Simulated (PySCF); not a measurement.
# C₂H₄Br radical: EPR parameters

Aim: compute the EPR parameters of C₂H₄Br radical (`[CH2]CBr`).

Programs: PySCF 2.14.0, with routines of our own; each step states its level. All values are computed. Atoms count from 0.

### Step 1. The system as given

7 atoms, charge 0, multiplicity 2; geometry from: GFN2-xTB.

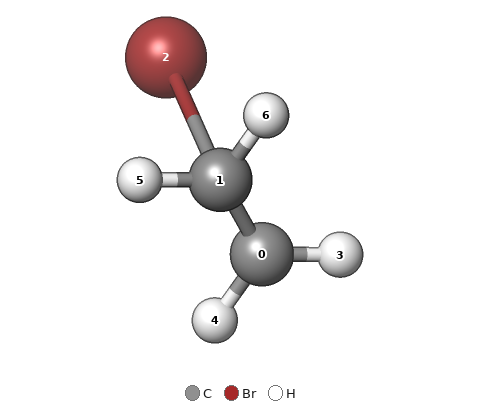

The starting geometry (carbon grey, bromine red, hydrogen white).

### Step 2. Geometry optimisation at PBE0-D3(BJ)/def2-SVP

The job: settings as JSON, then the geometry in Å.

```
{"job": {"xc": "PBE0", "basis": "def2-SVP", "d3": "d3bj", "grid": 1, "maxiter": 30, "shake": 0.01, "kind": "geom"}, "charge": 0, "multiplicity": 2}
C     -0.859390    -0.178540     0.030180
C      0.214050     0.503380     0.378960
Br     1.981280    -1.082110    -1.274320
H     -1.184790    -1.021270     0.559840
H     -1.468440     0.133730    -0.839910
H      0.543180     1.392960    -0.149800
H      0.808060     0.222750     1.245130
```

Launch:

```sh
> OMP_NUM_THREADS=1 python heavy_run.py task.json out
```

This one command runs all jobs of the session in turn.

What it wrote:

```text
step   0  E = -2651.93885514  max force = 0.036436
step   1  E = -2651.94353838  max force = 0.004080
step   2  E = -2651.94395257  max force = 0.003668
step   3  E = -2651.94420869  max force = 0.001822
step   4  E = -2651.94426960  max force = 0.001646
step   5  E = -2651.94428948  max force = 0.001141
step   6  E = -2651.94430353  max force = 0.000691
step   7  E = -2651.94433628  max force = 0.000464
step   8  E = -2651.94527488  max force = 0.013929
step   9  E = -2651.94575322  max force = 0.006376
step  10  E = -2651.94612723  max force = 0.005759
step  11  E = -2651.94674982  max force = 0.007730
step  12  E = -2651.94719981  max force = 0.008784
step  13  E = -2651.94857365  max force = 0.015715
step  14  E = -2651.65905354  max force = 0.474032
step  15  E = -2651.90936655  max force = 0.107729
step  16  E = -2651.94904754  max force = 0.028495
step  17  E = -2651.95196297  max force = 0.015303
step  18  E = -2651.95211091  max force = 0.008616
step  19  E = -2651.95272394  max force = 0.003804
step  20  E = -2651.95291133  max force = 0.001501
step  21  E = -2651.95292825  max force = 0.000582
step  22  E = -2651.95293348  max force = 0.000196
optimisation converged
```

Run time: 2.1 min. Hardware: 1 thread of Arm Neoverse N1, shared host; peak memory 0.35 GiB.

The steps of the relaxation: (the energy doesn't fall at every step)

| step | energy from step 0 (eV) | largest force component (eV/Å) |
| --- | --- | --- |
| 0 | 0.0000 | 1.8736 |
| 1 | -0.1274 | 0.2098 |
| 2 | -0.1387 | 0.1886 |
| 3 | -0.1457 | 0.0937 |
| 4 | -0.1473 | 0.0846 |
| 5 | -0.1479 | 0.0587 |
| 6 | -0.1483 | 0.0355 |
| 7 | -0.1491 | 0.0239 |
| 8 | -0.1747 | 0.7163 |
| 9 | -0.1877 | 0.3279 |
| 10 | -0.1979 | 0.2961 |
| 11 | -0.2148 | 0.3975 |
| 12 | -0.2271 | 0.4517 |
| 13 | -0.2645 | 0.8081 |
| 14 | 7.6138 | 24.3757 |
| 15 | 0.8024 | 5.5397 |
| 16 | -0.2773 | 1.4653 |
| 17 | -0.3567 | 0.7869 |
| 18 | -0.3607 | 0.4431 |
| 19 | -0.3774 | 0.1956 |
| 20 | -0.3825 | 0.0772 |
| 21 | -0.3829 | 0.0299 |
| 22 | -0.3831 | 0.0101 |

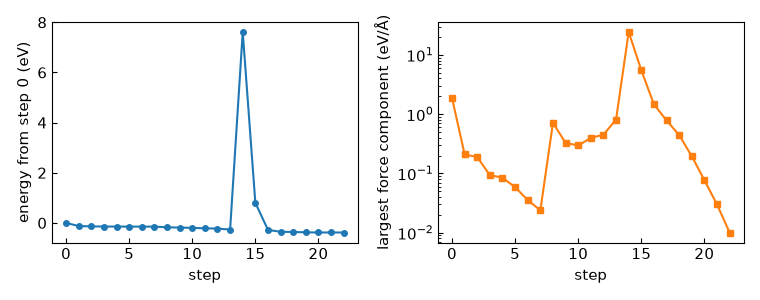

Energy and force, step by step.

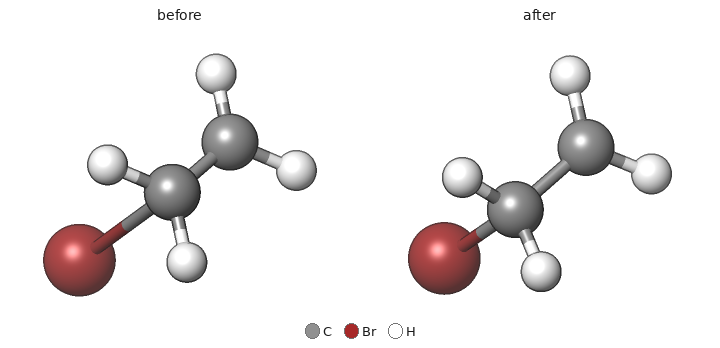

Before and after, at one scale.

Close pairs (by a distance rule), those that changed most:

| bond | before (Å) | after (Å) | change (Å) |
| --- | --- | --- | --- |
| C1–Br2 | 2.893 | 2.019 | -0.874 |
| C0–C1 | 1.319 | 1.452 | +0.133 |
| C0–H3 | 1.047 | 1.092 | +0.045 |
| C0–H4 | 1.107 | 1.093 | -0.015 |
| C1–H5 | 1.086 | 1.096 | +0.010 |
| C1–H6 | 1.087 | 1.096 | +0.009 |

The end geometry stands in the next job.

| at the end point | value |
| --- | --- |
| point group (found at 0.08 Å tolerance) | Cs |
| rotational constants (GHz, main isotopes) | 31.128, 3.949, 3.678 |
| dipole moment (D) | 1.97 |
| ⟨S²⟩ | 0.758 |

### Step 3. EPR parameters: BP86/pcH-1 Br:dyall-v2z (BP86), spin–orbit

The job: settings as JSON, then the geometry in Å.

```
{"job": {"kind": "hepr", "xc": "BP86", "basis": {"default": "pcH-1", "Br": "dyall-v2z"}, "rel": "so"}, "charge": 0, "multiplicity": 2}
C     -0.887089    -0.217374     0.005438
C      0.448387     0.330311     0.162012
Br     1.768333    -0.743919    -0.925243
H     -1.215219    -1.061000     0.617005
H     -1.497790     0.056873    -0.857949
H      0.569178     1.345468    -0.233395
H      0.849177     0.260484     1.179757
```

Method: BP86/pcH-1 Br:dyall-v2z EPR parameters from three collinear SCF solutions, X2C with spin-orbit coupling, screened-nuclear two-electron part, Gaussian nuclei, gas phase.

What it wrote:

```text
spin-free SCF
coarse grid: 27584 points
cycle   1  E = -2685.2259855191  dE = -7.299e-02  |g| = 1.991e-01  |ddm| = 1.480e+00
cycle   2  E = -2685.2226433244  dE =  3.342e-03  |g| = 2.061e-01  |ddm| = 3.613e-01
cycle   3  E = -2685.2418145909  dE = -1.917e-02  |g| = 7.351e-02  |ddm| = 2.180e-01
cycle   4  E = -2685.2443981916  dE = -2.584e-03  |g| = 3.862e-02  |ddm| = 1.263e-01
cycle   5  E = -2685.2451922322  dE = -7.940e-04  |g| = 1.019e-02  |ddm| = 4.590e-02
cycle   6  E = -2685.2452069019  dE = -1.467e-05  |g| = 1.292e-03  |ddm| = 6.432e-03
cycle   7  E = -2685.2452079142  dE = -1.012e-06  |g| = 1.124e-03  |ddm| = 2.517e-03
final grid: 56984 points
cycle   8  E = -2685.2453363428  dE =  1.160e-06  |g| = 1.895e-03  |ddm| = 3.062e-03
cycle   9  E = -2685.2453325871  dE =  3.756e-06  |g| = 3.330e-03  |ddm| = 4.939e-03
cycle  10  E = -2685.2453382104  dE = -5.623e-06  |g| = 1.241e-04  |ddm| = 3.141e-03
cycle  11  E = -2685.2453382145  dE = -4.096e-09  |g| = 4.227e-05  |ddm| = 8.945e-05
converged SCF energy = -2685.2453382145
two-component SCF, magnetisation along principal axis 1
cycle   1  E = -2685.1783919816  dE = -2.685e+03  |FDS-SDF| = 2.197e+01
cycle   2  E = -2685.3237797817  dE = -1.454e-01  |FDS-SDF| = 7.942e-03
cycle   3  E = -2685.3237784258  dE =  1.356e-06  |FDS-SDF| = 3.279e-03
cycle   4  E = -2685.3237764577  dE =  1.968e-06  |FDS-SDF| = 3.667e-03
cycle   5  E = -2685.3237805309  dE = -4.073e-06  |FDS-SDF| = 8.935e-04
cycle   6  E = -2685.3237805717  dE = -4.089e-08  |FDS-SDF| = 4.691e-05
cycle   7  E = -2685.3237805720  dE = -2.606e-10  |FDS-SDF| = 1.683e-05
converged, E = -2685.3237805720
two-component SCF, magnetisation along principal axis 2
cycle   1  E = -2685.1783919816  dE = -2.685e+03  |FDS-SDF| = 2.197e+01
cycle   2  E = -2685.3237821138  dE = -1.454e-01  |FDS-SDF| = 7.944e-03
cycle   3  E = -2685.3237807071  dE =  1.407e-06  |FDS-SDF| = 3.303e-03
cycle   4  E = -2685.3237786955  dE =  2.012e-06  |FDS-SDF| = 3.714e-03
cycle   5  E = -2685.3237828831  dE = -4.188e-06  |FDS-SDF| = 8.906e-04
cycle   6  E = -2685.3237829213  dE = -3.821e-08  |FDS-SDF| = 4.719e-05
cycle   7  E = -2685.3237829215  dE = -2.665e-10  |FDS-SDF| = 1.731e-05
converged, E = -2685.3237829215
two-component SCF, magnetisation along principal axis 3
cycle   1  E = -2685.1783919816  dE = -2.685e+03  |FDS-SDF| = 2.197e+01
cycle   2  E = -2685.3237824182  dE = -1.454e-01  |FDS-SDF| = 7.944e-03
cycle   3  E = -2685.3237810121  dE =  1.406e-06  |FDS-SDF| = 3.304e-03
cycle   4  E = -2685.3237790036  dE =  2.009e-06  |FDS-SDF| = 3.713e-03
cycle   5  E = -2685.3237831851  dE = -4.182e-06  |FDS-SDF| = 8.906e-04
cycle   6  E = -2685.3237832234  dE = -3.832e-08  |FDS-SDF| = 4.711e-05
cycle   7  E = -2685.3237832237  dE = -2.619e-10  |FDS-SDF| = 1.697e-05
converged, E = -2685.3237832237

g tensor 1.99491 1.99864 2.02663   isotropic 2.00673

Hyperfine (MHz)
atom isotope      a_iso        A1        A2        A3
  0    13C       64.79      -8.04      -6.11     208.52
  1    13C       -2.14      -6.55      -2.25       2.38
  2   79Br      214.82      59.71      62.42     522.34
  3     1H      -51.33     -83.92     -53.01     -17.06
  4     1H      -51.34     -83.91     -53.04     -17.07
  5     1H       19.88      14.32      17.48      27.85
  6     1H       18.50      12.97      16.08      26.46

Field gradients (au) and densities at the nuclei (bohr^-3)
atom        Vxx        Vyy        Vzz        centre      nuclear mean
  0 C     -0.0884    -0.1391     0.2275        126.668        126.666
  1 C     -0.1960    -0.2435     0.4395        126.612        126.610
  2 Br    -3.6326    -4.2555     7.8881      40884.183      40823.921
  3 H     -0.1403    -0.1600     0.3003          0.478          0.478
  4 H     -0.1402    -0.1599     0.3001          0.478          0.478
  5 H     -0.1399    -0.1458     0.2857          0.483          0.483
  6 H     -0.1399    -0.1459     0.2858          0.483          0.483
without picture change
  2 Br                           8.1519                     66364.907
```

It took 38 s on 1 thread of Arm Neoverse N1, shared host; peak memory 0.54 GiB.

In short:

| quantity | value |
| --- | --- |
| g(iso) | 2.0067 |

Mulliken spin populations:

| atom | value (e) |
| --- | --- |
| C0 | 0.93 |
| C1 | -0.07 |
| Br2 | 0.21 |
| H3 | -0.04 |
| H4 | -0.04 |
| H5 | 0.01 |
| H6 | 0.01 |

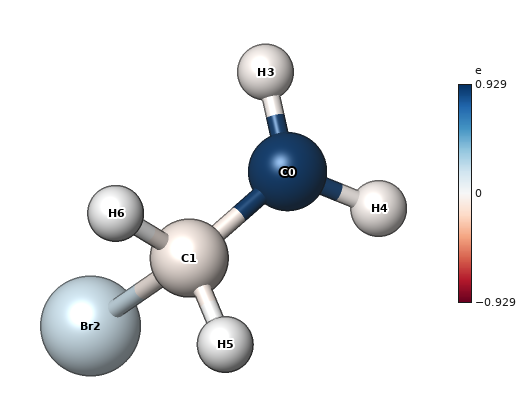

Mulliken spin populations, as colours on the atoms.

### Step 4. EPR parameters: PBE/pcH-1 Br:dyall-v2z (PBE), spin–orbit

Settings changed since step 3:

```diff
@@ -1,2 +1,2 @@
-{"job": {"kind": "hepr", "xc": "BP86", "basis": {"default": "pcH-1", "Br": "dyall-v2z"}, "rel": "so"}, "charge": 0, "multiplicity": 2}
+{"job": {"kind": "hepr", "xc": "PBE", "basis": {"default": "pcH-1", "Br": "dyall-v2z"}, "rel": "so"}, "charge": 0, "multiplicity": 2}
 C     -0.887089    -0.217374     0.005438
```

With the program's defaults for keys left out, this is: PBE/pcH-1 Br:dyall-v2z EPR parameters from three collinear SCF solutions, X2C with spin-orbit coupling, screened-nuclear two-electron part, Gaussian nuclei, gas phase.

What it wrote:

```text
spin-free SCF
coarse grid: 27584 points
cycle   1  E = -2684.4274582312  dE = -7.333e-02  |g| = 2.502e-01  |ddm| = 1.479e+00
cycle   2  E = -2684.4220059380  dE =  5.452e-03  |g| = 2.188e-01  |ddm| = 3.669e-01
cycle   3  E = -2684.4398674241  dE = -1.786e-02  |g| = 1.113e-01  |ddm| = 2.645e-01
cycle   4  E = -2684.4458287713  dE = -5.961e-03  |g| = 4.965e-02  |ddm| = 1.699e-01
cycle   5  E = -2684.4472399218  dE = -1.411e-03  |g| = 1.227e-02  |ddm| = 6.267e-02
cycle   6  E = -2684.4472617938  dE = -2.187e-05  |g| = 1.568e-03  |ddm| = 7.838e-03
cycle   7  E = -2684.4472629222  dE = -1.128e-06  |g| = 1.401e-03  |ddm| = 2.882e-03
final grid: 56984 points
cycle   8  E = -2684.4474594430  dE =  1.640e-06  |g| = 2.471e-03  |ddm| = 3.702e-03
cycle   9  E = -2684.4474536385  dE =  5.804e-06  |g| = 4.165e-03  |ddm| = 5.932e-03
cycle  10  E = -2684.4474622868  dE = -8.648e-06  |g| = 1.187e-04  |ddm| = 3.839e-03
cycle  11  E = -2684.4474622907  dE = -3.901e-09  |g| = 7.527e-05  |ddm| = 1.353e-04
converged SCF energy = -2684.4474622907
two-component SCF, magnetisation along principal axis 1
cycle   1  E = -2684.3805526204  dE = -2.684e+03  |FDS-SDF| = 2.196e+01
cycle   2  E = -2684.5258272210  dE = -1.453e-01  |FDS-SDF| = 7.935e-03
cycle   3  E = -2684.5258258397  dE =  1.381e-06  |FDS-SDF| = 3.246e-03
cycle   4  E = -2684.5258240328  dE =  1.807e-06  |FDS-SDF| = 3.608e-03
cycle   5  E = -2684.5258278888  dE = -3.856e-06  |FDS-SDF| = 8.908e-04
cycle   6  E = -2684.5258279587  dE = -6.996e-08  |FDS-SDF| = 4.623e-05
cycle   7  E = -2684.5258279589  dE = -1.919e-10  |FDS-SDF| = 1.612e-05
converged, E = -2684.5258279589
two-component SCF, magnetisation along principal axis 2
cycle   1  E = -2684.3805526204  dE = -2.684e+03  |FDS-SDF| = 2.196e+01
cycle   2  E = -2684.5258296574  dE = -1.453e-01  |FDS-SDF| = 7.937e-03
cycle   3  E = -2684.5258282247  dE =  1.433e-06  |FDS-SDF| = 3.271e-03
cycle   4  E = -2684.5258263717  dE =  1.853e-06  |FDS-SDF| = 3.657e-03
cycle   5  E = -2684.5258303455  dE = -3.974e-06  |FDS-SDF| = 8.876e-04
cycle   6  E = -2684.5258304126  dE = -6.711e-08  |FDS-SDF| = 4.651e-05
cycle   7  E = -2684.5258304128  dE = -2.592e-10  |FDS-SDF| = 1.663e-05
converged, E = -2684.5258304128
two-component SCF, magnetisation along principal axis 3
cycle   1  E = -2684.3805526205  dE = -2.684e+03  |FDS-SDF| = 2.196e+01
cycle   2  E = -2684.5258299750  dE = -1.453e-01  |FDS-SDF| = 7.937e-03
cycle   3  E = -2684.5258285430  dE =  1.432e-06  |FDS-SDF| = 3.272e-03
cycle   4  E = -2684.5258266934  dE =  1.850e-06  |FDS-SDF| = 3.656e-03
cycle   5  E = -2684.5258306607  dE = -3.967e-06  |FDS-SDF| = 8.877e-04
cycle   6  E = -2684.5258307279  dE = -6.728e-08  |FDS-SDF| = 4.645e-05
cycle   7  E = -2684.5258307282  dE = -2.465e-10  |FDS-SDF| = 1.628e-05
converged, E = -2684.5258307282

g tensor 1.99515 1.99871 2.02658   isotropic 2.00681

Hyperfine (MHz)
atom isotope      a_iso        A1        A2        A3
  0    13C       75.42       2.17       4.12     219.98
  1    13C       -4.06      -8.44      -4.30       0.56
  2   79Br      205.25      50.86      53.21     511.67
  3     1H      -52.94     -85.73     -54.68     -18.41
  4     1H      -52.95     -85.72     -54.71     -18.42
  5     1H       20.06      14.51      17.62      28.06
  6     1H       18.67      13.14      16.21      26.67

Field gradients (au) and densities at the nuclei (bohr^-3)
atom        Vxx        Vyy        Vzz        centre      nuclear mean
  0 C     -0.0870    -0.1399     0.2269        126.447        126.445
  1 C     -0.1926    -0.2420     0.4346        126.388        126.385
  2 Br    -3.6520    -4.2728     7.9249      40852.625      40792.691
  3 H     -0.1398    -0.1595     0.2993          0.476          0.476
  4 H     -0.1397    -0.1594     0.2991          0.476          0.476
  5 H     -0.1396    -0.1454     0.2849          0.481          0.481
  6 H     -0.1396    -0.1455     0.2850          0.481          0.481
without picture change
  2 Br                           8.1900                     66307.622
```

Run time: 38 s. Hardware: 1 thread of Arm Neoverse N1, shared host; peak memory 0.54 GiB.

From this job:

| quantity | value |
| --- | --- |
| g(iso) | 2.0068 |

(Part 1 of 2 ends here.)
